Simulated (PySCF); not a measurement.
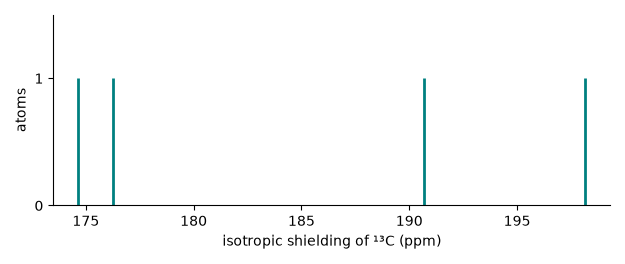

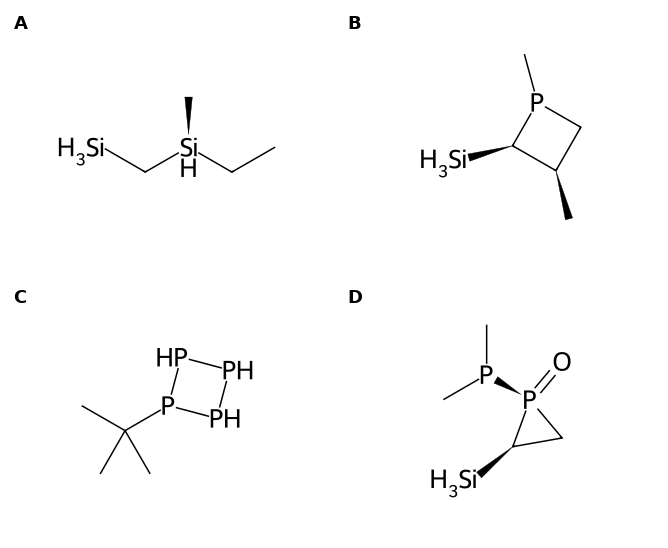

The sticks are computed shieldings of one of the molecules, for one fixed geometry (GFN2-xTB) with near-equal lines merged to their mean. Low shielding means a high chemical shift. Method: GIAO PBE0/pcSseg-1 NMR shielding, non-relativistic, gas phase (PySCF 2.14.0).

### Which molecule gives this pattern?

A, `CC[Si@H](C)C[SiH3]`. Its 4 C atoms give lines at 174.7, 176.3, 190.7, 198.1 ppm.

The geometry is semi-empirical. Around P, Si such bond lengths and angles can be off by a tenth of an ångström or more and by several degrees, and values that hang on the shape move with them.

Cost: 4 timed runs behind this (PBE0/pcSseg-1 NMR shielding; inputs of 20 atoms) took 21 to 56 s of wall time each, on one thread of Arm Neoverse V2. The hosts were shared with other jobs.
